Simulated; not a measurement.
**Geometry relaxation, with input and output: BHF2**

The run: geometry relaxation of BHF2. Method and program: RKS PBE-D4/def2-TZVPP.

Figures and captions count atoms from 1; the log counts them from 0 in places.

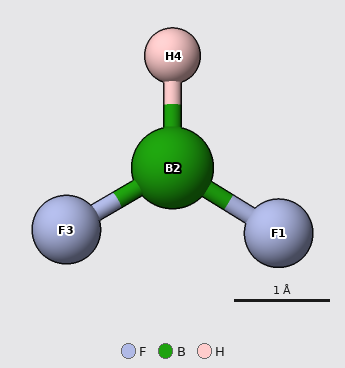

The structure as given in the input (ball-and-stick view, seen on its broad side; atoms are numbered from 1 in the order of the input). Bond lengths as drawn: B–F 1.31 Å and B–H 1.19 Å.

The input
```yaml
crystal:
  periodic: [false, false, false]
  atoms:
    - { symbol: F, position_ang: [-0.19427846, -1.12465189, -0.00369427] }
    - { symbol: B, position_ang: [0.49070054, -0.00428273, -0.00251105] }
    - { symbol: F, position_ang: [-0.17527837, 1.12745767, 0.00528763] }
    - { symbol: H, position_ang: [1.68112629, -0.01430304, -0.0083423] }
basis:
  gaussian: { orbitals: def2-TZVPP }
hamiltonian:
  xc: pbe
  dispersion: d4
relax:
  f_tol: 0.002
  max_steps: 150
```

Command:
```bash
dft run input.yaml --threads 2 --pin off --max-ram 5120MiB --backend cpu --events-out ev --progress --plain --runs-dir out
```

Log
```
The last accepted step is kept in [file] (removed where the run ends without a failure and the disk answers)
Engine: dft, x86_64-unknown-linux-gnu
Functional definition: PBE
  parameter kappa = 0.804
  parameter beta = 0.06672455060314922
  exchange = pbe_x(kappa = kappa, mu = beta*pi^2/3)
  correlation = pbe_c(beta = beta)
540 factors; their error is unknown
mean field evaluation 1: about -6123.5614 eV, gradient 3.9e1 eV
mean field evaluation 2: about -6119.8123 eV, gradient 6.7e1 eV
mean field evaluation 4: about -6125.6815 eV, gradient 9.2e-1 eV
mean field evaluation 8: about -6125.6768 eV, gradient 2.1e-1 eV
mean field evaluation 16: about -6125.6768 eV, gradient 1.6e-6 eV
mean field -6125.67683482 eV, -225.1144715469 hartree, gradient 1.8e-6 eV, S^2 0.000000; 0 other end points of the search recorded, 0 dependent functions left out
the calculation of the forces begins
reference -6125.67686892 eV, -225.1144727998 hartree; 12, 12 occupied and 95, 95 virtual orbitals, 540 factors
relax step   1: F+E_penalty+E_count = -6125.70614166 eV  Δ(F+E_penalty+E_count) = +0.000e0 eV  max|allowed force component| = 5.888e-1 eV/Å  Δτ_max = 0.0000 Å  (27 SCF iters, accepted)
these checks for a lower state are left out or cut short: starts, cluster_reference, orbital_swaps, neighbouring_geometries, increment
540 factors; their error is unknown
mean field -6125.68479544 eV, -225.1147640942 hartree, gradient 2.3e-5 eV, S^2 0.000000; 0 other end points of the search recorded, 0 dependent functions left out
the calculation of the forces begins
reference -6125.68482950 eV, -225.1147653460 hartree; 12, 12 occupied and 95, 95 virtual orbitals, 540 factors
relax step   2: F+E_penalty+E_count = -6125.71410671 eV  Δ(F+E_penalty+E_count) = -7.965e-3 eV  max|allowed force component| = 2.262e-1 eV/Å  Δτ_max = 0.0079 Å  (29 SCF iters, accepted)
these checks for a lower state are left out or cut short: starts, cluster_reference, orbital_swaps, neighbouring_geometries, increment
540 factors; their error is unknown
mean field evaluation 32: about -6125.6862 eV, gradient 2.5e-5 eV
mean field -6125.68619147 eV, -225.1148153974 hartree, gradient 2.5e-5 eV, S^2 0.000000; 0 other end points of the search recorded, 0 dependent functions left out
the calculation of the forces begins
reference -6125.68622551 eV, -225.1148166483 hartree; 12, 12 occupied and 95, 95 virtual orbitals, 540 factors
relax step   3: F+E_penalty+E_count = -6125.71549893 eV  Δ(F+E_penalty+E_count) = -1.392e-3 eV  max|allowed force component| = 2.241e-2 eV/Å  Δτ_max = 0.0048 Å  (29 SCF iters, accepted)
these checks for a lower state are left out or cut short: starts, cluster_reference, orbital_swaps, neighbouring_geometries, increment
540 factors; their error is unknown
mean field -6125.68619714 eV, -225.1148156057 hartree, gradient 2.4e-5 eV, S^2 0.000000; 0 other end points of the search recorded, 0 dependent functions left out
the calculation of the forces begins
reference -6125.68623118 eV, -225.1148168567 hartree; 12, 12 occupied and 95, 95 virtual orbitals, 540 factors
relax step   4: F+E_penalty+E_count = -6125.71550337 eV  Δ(F+E_penalty+E_count) = -4.443e-6 eV  max|allowed force component| = 5.948e-3 eV/Å  Δτ_max = 0.0002 Å  (29 SCF iters, accepted)
these checks for a lower state are left out or cut short: starts, cluster_reference, orbital_swaps, neighbouring_geometries, increment
540 factors; their error is unknown
mean field -6125.68619808 eV, -225.1148156403 hartree, gradient 2.4e-5 eV, S^2 0.000000; 0 other end points of the search recorded, 0 dependent functions left out
the calculation of the forces begins
reference -6125.68623212 eV, -225.1148168912 hartree; 12, 12 occupied and 95, 95 virtual orbitals, 540 factors
relax step   5: F+E_penalty+E_count = -6125.71550407 eV  Δ(F+E_penalty+E_count) = -6.962e-7 eV  max|allowed force component| = 9.764e-4 eV/Å  Δτ_max = 0.0001 Å  (30 SCF iters, accepted)
540 factors; their error is unknown
mean field evaluation 64: about -6125.6861 eV, gradient 2.1e-1 eV
```

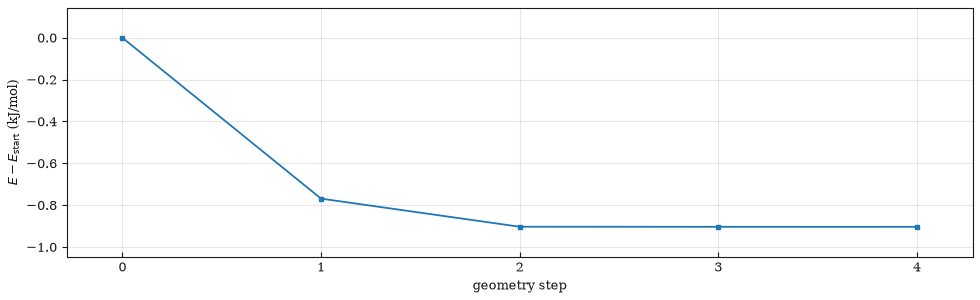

Progress of the relaxation, step by step (the first geometry is step 0 here and step 1 in the log). After 4 geometry steps the energy has fallen by 0.90 kJ/mol. The largest force component goes from 0.59 to 0.00098 eV/Å. The largest moves after the best rigid fit, 0.013 Å, are those of F1 and F3. Largest moves by element: F 0.013 Å, H 0.008 Å, B 0.002 Å. Among the contacts that change: B2–F3 1.313 → 1.327 Å, B2–H4 1.190 → 1.197 Å. (Atoms are counted from 1 in the order of the input.)

```
mean field -6125.68619808 eV, -225.1148156403 hartree, gradient 2.4e-5 eV, S^2 0.000000; 1 other end points of the search recorded, 0 dependent functions left out
the calculation of the forces begins
reference -6125.68623212 eV, -225.1148168912 hartree; 12, 12 occupied and 95, 95 virtual orbitals, 540 factors
Total energy: -6125.71553811 eV, -225.1158938663 hartree
Atom 0 at    -0.199275    -1.136323    -0.003717 Å, force    -0.000251     0.000976     0.000005 eV/Å
Atom 1 at     0.492245    -0.004296    -0.002519 Å, force     0.000243    -0.000002    -0.000001 eV/Å
Atom 2 at    -0.180078     1.139211     0.005359 Å, force    -0.000268    -0.000972    -0.000003 eV/Å
Atom 3 at     1.689378    -0.014372    -0.008382 Å, force     0.000276    -0.000002    -0.000001 eV/Å
Dipole moment:     0.168777    -0.001421    -0.000827 e Å
```

Trajectory as extended XYZ (Å, eV, eV/Å), 5 frames, from step=1 to step=5
```
4
Properties=species:S:1:pos:R:3:forces:R:3 step=1 energy=-6125.70614
F    -0.1943   -1.1247   -0.0037   -0.3167  -0.5836  -0.0008
B     0.4907   -0.0043   -0.0025    0.4380  -0.0037  -0.0021
F    -0.1753    1.1275    0.0053   -0.3068   0.5888   0.0039
H     1.6811   -0.0143   -0.0083    0.1855  -0.0016  -0.0009
4
Properties=species:S:1:pos:R:3:forces:R:3 step=2 energy=-6125.71411
F    -0.1974   -1.1319   -0.0037   -0.1262  -0.2241  -0.0003
B     0.4911   -0.0043   -0.0025    0.2046  -0.0017  -0.0010
F    -0.1783    1.1347    0.0053   -0.1224   0.2262   0.0015
H     1.6868   -0.0144   -0.0084    0.0440  -0.0004  -0.0002
4
Properties=species:S:1:pos:R:3:forces:R:3 step=3 energy=-6125.71550
F    -0.1991   -1.1363   -0.0037   -0.0083  -0.0060   0.0000
B     0.4919   -0.0043   -0.0025    0.0224  -0.0002  -0.0001
F    -0.1799    1.1392    0.0054   -0.0082   0.0062   0.0001
H     1.6893   -0.0144   -0.0084   -0.0059   0.0000   0.0000
4
Properties=species:S:1:pos:R:3:forces:R:3 step=4 energy=-6125.71550
F    -0.1992   -1.1364   -0.0037   -0.0023   0.0009   0.0000
B     0.4921   -0.0043   -0.0025    0.0059  -0.0001   0.0000
F    -0.1800    1.1393    0.0054   -0.0023  -0.0009   0.0000
H     1.6893   -0.0144   -0.0084   -0.0014   0.0000   0.0000
4
Properties=species:S:1:pos:R:3:forces:R:3 step=5 energy=-6125.71550
F    -0.1993   -1.1363   -0.0037   -0.0003   0.0010   0.0000
B     0.4922   -0.0043   -0.0025    0.0002   0.0000   0.0000
F    -0.1801    1.1392    0.0054   -0.0003  -0.0010   0.0000
H     1.6894   -0.0144   -0.0084    0.0003   0.0000   0.0000
```

Key numbers

- outcome: converged
- total energy: −6125.7155 eV
- mean-field energy: −6125.6862 eV
- SCF solution under orbital rotations: stable
- largest force (length of the vector) at the end: 0.001 eV/Å
- hardware: 2 threads of Intel Xeon @ 2.50GHz (Skylake/Cascade Lake), 12 GiB of memory available, shared host
- wall time: 10 s (CPU time 16 s)
- peak memory: 0.15 GiB
